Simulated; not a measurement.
## Electronic structure of Ge₂H₆···H₂O in real space

```yaml
atoms:
  - { symbol: Ge, position_ang: [0.4317, -0.0436, 0.0335] }
  - { symbol: Ge, position_ang: [0.1355, -0.1785, 2.4347] }
  - { symbol: H, position_ang: [-0.7305, -1.3948, 2.8247] }
  - { symbol: H, position_ang: [1.4819, -0.3231, 3.1757] }
  - { symbol: H, position_ang: [-0.5548, 1.0862, 2.9865] }
  - { symbol: H, position_ang: [1.9318, -0.1874, -0.3102] }
  - { symbol: H, position_ang: [-0.0495, 1.3151, -0.4979] }
  - { symbol: H, position_ang: [-0.3251, -1.1801, -0.6715] }
  - { symbol: O, position_ang: [-2.6037, 0.1477, 0.8348] }
  - { symbol: H, position_ang: [-2.8643, -0.6815, 1.2509] }
  - { symbol: H, position_ang: [-2.7964, 0.8103, 1.5075] }
```

All numbers below come from RKS PBE0/def2-SVP.

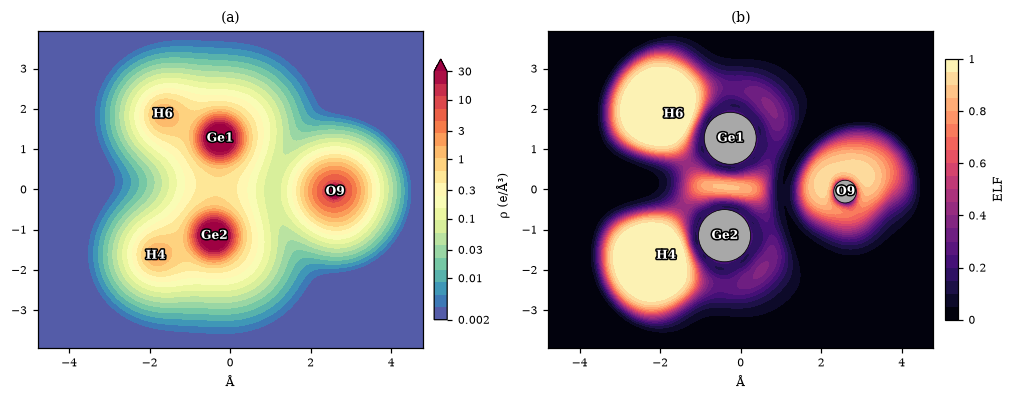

Figure 1. (a) total electron density; (b) electron localisation function on the plane of atoms Ge1, Ge2 and H4. Grey discs cover the atomic cores in the ELF map.

Q: Describe what can be read from this map.

A: The plane passes through Ge, H and O nuclei. Ge1···O9 (3.15 Å): the density falls to about 0.07 e/Å³ on the way; the ELF dips to about 0.05 between them. Ge–Ge (2.42 Å): ρ at the midpoint is about 0.58 e/Å³; the ELF peaks at about 0.85 between the atoms: a covalent bond. Ge–H (1.55 Å): ρ at the midpoint is about 1 e/Å³; the ELF climbs to about 1 towards the hydrogen. The ELF also peaks beside O9, away from the bonds: lone-pair regions.

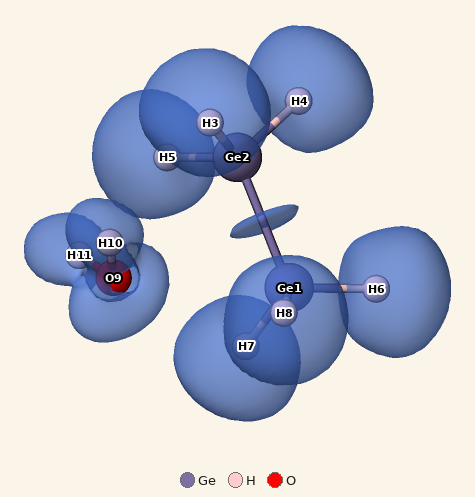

Figure 2. Isosurface of the electron localisation function at 0.8 (blue), seen at a tilt. Core shells and regions of very low density are left out.

Q: Where are the electrons localised?

A: At this value the surface marks out one region between bonded Ge–Ge atoms (shared pairs), six regions around hydrogen nuclei and one joined region spread over several atoms (H, O), in which their bonds and any lone pairs are merged.

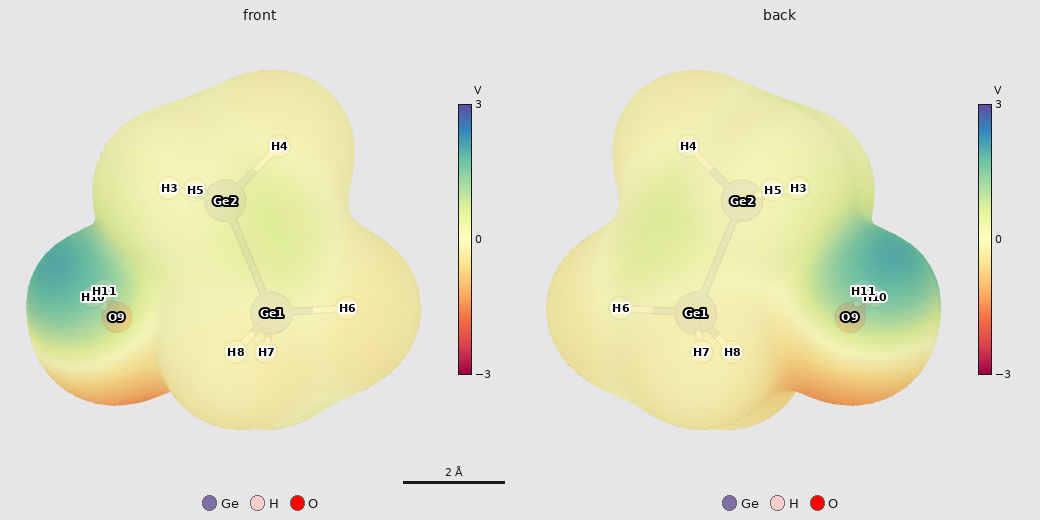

Figure 3. The electrostatic potential painted on the density surface at 0.001 e/bohr³, seen from the front and from behind; red is negative and blue positive.

Q: Which sites attract a positive test charge, and which a negative one?

A: A positive charge is drawn to the negative regions and a negative charge to the positive ones. The most negative region (about −1.3 V) lies over O9, the most positive (about +2.0 V) over H10 and H11. O9 is a likely acceptor of a hydrogen bond.

Run time: the PBE0/def2-SVP relaxation behind this (11 atoms in its input) took 48 s on 4 threads of Arm Neoverse V2, with a peak memory of 0.32 GiB. Command: `dft run input.yaml --threads 4 --pin off --max-ram 5120MiB --backend cpu --events-out ev --progress --plain --runs-dir out`. The host was shared, and the program was a development build.
